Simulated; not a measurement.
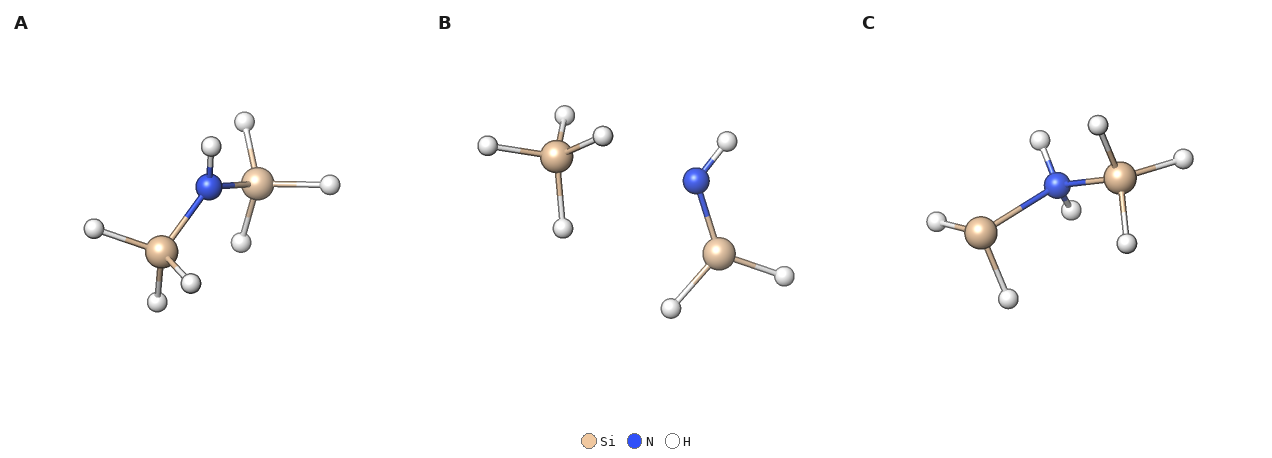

3 stationary structures of one formula. Geometries: PBE0-D4/def2-TZVP. Electronic energies: RHF-CCSD(T) (frozen core)/def2-TZVPP, without zero-point energy. No frequency run is at hand to confirm each as a minimum. Each is one conformer, not always the lowest.

Rank them by energy, lowest first.

A is lowest; C lies 42.7 kcal/mol above it, B lies 61.2 kcal/mol above it.

Cost: 3 timed runs behind this (CCSD(T)/def2-TZVPP; inputs of 10 atoms) needed 62 to 67 s of wall time each, on 2 threads of Arm Neoverse V1. The hosts were shared, so the times are rough. The program was a development build.
